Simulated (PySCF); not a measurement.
# Run report: C6H7FN2, NMR shielding calculation

The run: NMR shielding calculation of C6H7FN2. Method and program: GIAO PBE0/pcSseg-1 NMR shielding, non-relativistic, gas phase (PySCF 2.14.0).

The geometry comes from this level: GFN2-xTB. It belongs to a series of runs on one base structure; here: PBE0/pcSseg-1; grid level 3. Figures and captions count atoms from 1; the log counts them from 0 in places.

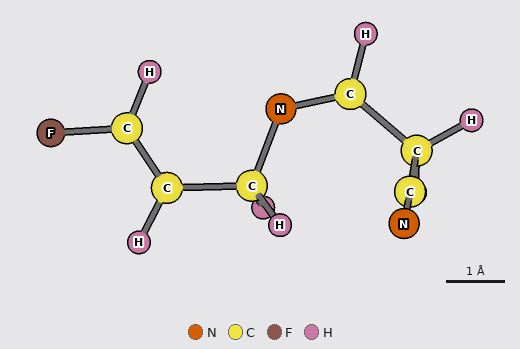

Fig. 1: The input geometry (ball-and-stick view, seen on its broad side).

**Key numbers**

- outcome: converged
- total energy: −441.568841 hartree
- HOMO: −7.28 eV
- LUMO: −1.07 eV
- dipole moment: 4.61 D
- isotropic shielding, N: −131.4 to −37.3 ppm
- isotropic shielding, C: 23.3 to 168.1 ppm
- isotropic shielding, F: 300.2 ppm
- isotropic shielding, H: 23.9 to 28.7 ppm
- hardware: 1 CPU thread, shared host
- wall time: 26 s
- peak memory: 0.85 GiB

**Notes**

Settings chosen away from the usual ones: PBE0/pcSseg-1; grid level 3.

**Input**
```
{"job": {"kind": "nmr", "xc": "PBE0", "basis": "pcSseg-1", "pop": true, "grid": 3}, "charge": 0, "multiplicity": 1}
N     -1.781062     1.984596    -1.632299
C     -2.018719     1.199123    -0.836422
C     -2.302413     0.216285     0.178409
C     -1.203115     0.217391     1.232285
N     -0.019143    -0.160209     1.103674
C      0.507877    -0.673453    -0.127726
C      2.004347    -0.615858    -0.142896
C      2.718906    -0.006885     0.781506
F      4.060712     0.030667     0.722787
H     -2.357005    -0.767670    -0.299799
H     -3.265808     0.450377     0.634738
H     -1.487999     0.588115     2.209984
H      0.123539    -0.132724    -1.006388
H      0.197518    -1.722944    -0.231250
H      2.489280    -1.097060    -0.979305
H      2.325487     0.499193     1.648774
```

The first line tells a small driver script what to run in PySCF; the rest is the geometry in Å.

Run as:
```bash
OMP_NUM_THREADS=1 python <driver script> task.json out
```

**What the program printed**
```
coarse grid: 14072 points
cycle   1  E = -441.4224973744  dE =  1.338e+00  |g| = 6.352e-01  |ddm| = 3.677e+00
cycle   2  E = -441.2041386482  dE =  2.184e-01  |g| = 1.203e+00  |ddm| = 1.457e+00
cycle   3  E = -441.5040062402  dE = -2.999e-01  |g| = 1.951e-01  |ddm| = 9.742e-01
cycle   4  E = -441.5108531909  dE = -6.847e-03  |g| = 7.001e-02  |ddm| = 1.582e-01
cycle   5  E = -441.5116916655  dE = -8.385e-04  |g| = 1.917e-02  |ddm| = 5.379e-02
cycle   6  E = -441.5117663257  dE = -7.466e-05  |g| = 7.109e-03  |ddm| = 1.862e-02
cycle   7  E = -441.5117756011  dE = -9.275e-06  |g| = 2.751e-03  |ddm| = 6.871e-03
final grid: 195432 points
cycle   8  E = -441.5688301638  dE = -4.691e-05  |g| = 6.757e-03  |ddm| = 3.171e-02
cycle   9  E = -441.5688248045  dE =  5.359e-06  |g| = 8.595e-03  |ddm| = 1.197e-02
cycle  10  E = -441.5688403300  dE = -1.553e-05  |g| = 2.242e-03  |ddm| = 6.647e-03
cycle  11  E = -441.5688414065  dE = -1.077e-06  |g| = 3.403e-04  |ddm| = 1.771e-03
cycle  12  E = -441.5688414198  dE = -1.326e-08  |g| = 2.404e-04  |ddm| = 3.839e-04
cycle  13  E = -441.5688414305  dE = -1.070e-08  |g| = 7.277e-05  |ddm| = 1.942e-04
cycle  14  E = -441.5688414316  dE = -1.073e-09  |g| = 1.964e-05  |ddm| = 6.095e-05
cycle  15  E = -441.5688414316  dE = -5.673e-11  |g| = 4.326e-06  |ddm| = 1.550e-05
```

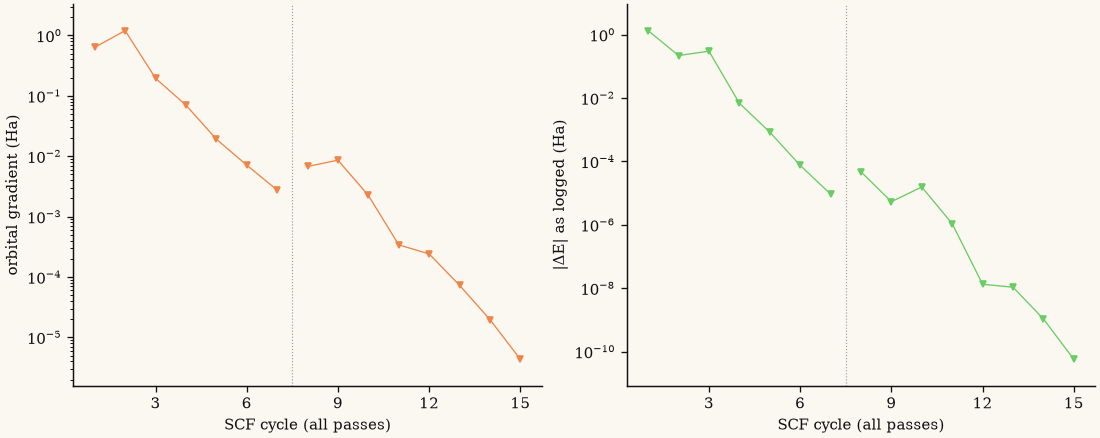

Fig. 2: Convergence of the self-consistent field: orbital gradient and size of the energy change against the SCF cycle. The dotted line marks the change from a coarse to the final integration grid. The first 7 cycles use a coarse grid, the final grid takes over at cycle 8, and the field converges after 15 cycles in all.

```
converged SCF energy = -441.5688414316

GIAO shielding tensors (ppm)
atom      isotropic    diamagn.    paramagn.     s11        s22        s33       span
  0 N      -37.338     339.721    -377.058   -212.200   -195.203    295.389    507.589
  1 C       69.531     262.233    -192.703    -44.843    -38.913    292.348    337.191
  2 C      168.053     255.332     -87.279    152.963    171.576    179.619     26.656
  3 C       31.156     252.077    -220.921    -71.864     43.161    122.172    194.036
  4 N     -131.422     331.225    -462.648   -499.020   -154.107    258.860    757.880
  5 C      137.014     251.923    -114.909    124.567    133.111    153.365     28.798
  6 C       73.428     257.290    -183.862    -25.697     95.059    150.923    176.620
  7 C       23.324     253.531    -230.207    -72.110     64.085     77.998    150.109
  8 F      300.152     468.187    -168.036    191.389    287.043    422.023    230.634
  9 H       28.747      30.472      -1.725     25.950     27.063     33.228      7.278
 10 H       28.674      26.961       1.712     24.835     27.011     34.176      9.342
 11 H       23.905      30.840      -6.935     20.337     24.743     26.635      6.298
 12 H       26.826      35.207      -8.381     21.699     27.142     31.636      9.937
 13 H       27.647      31.814      -4.167     22.943     27.875     32.123      9.180
 14 H       26.007      30.023      -4.016     24.160     25.389     28.472      4.312
 15 H       24.278      31.280      -7.003     20.684     23.757     28.392      7.708
```

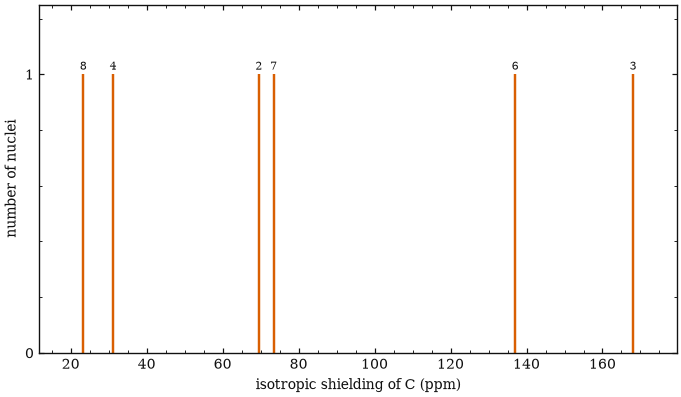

Fig. 3: Isotropic shieldings of the carbon nuclei in this fixed geometry, labelled by atom number; shielding grows to the right, so chemical shift grows to the left. The least shielded is C8 (23.3 ppm), the most shielded C3 (168.1 ppm).

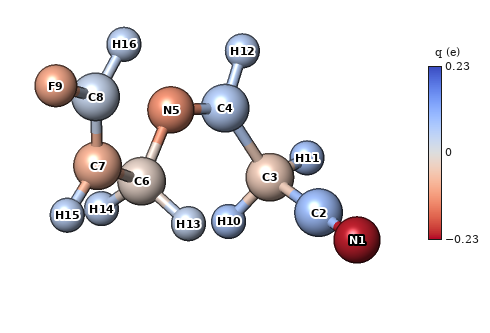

Fig. 4: Hirshfeld charges, as the colour of each atom (ball-and-stick view, seen at a tilt; atoms are numbered from 1 in the order of the input). By element: N −0.22 to −0.12, C −0.08 to +0.09, F −0.09 and H +0.04 to +0.08 e.

Hardware used: one thread of Arm Neoverse V2. The machine was shared with other jobs.
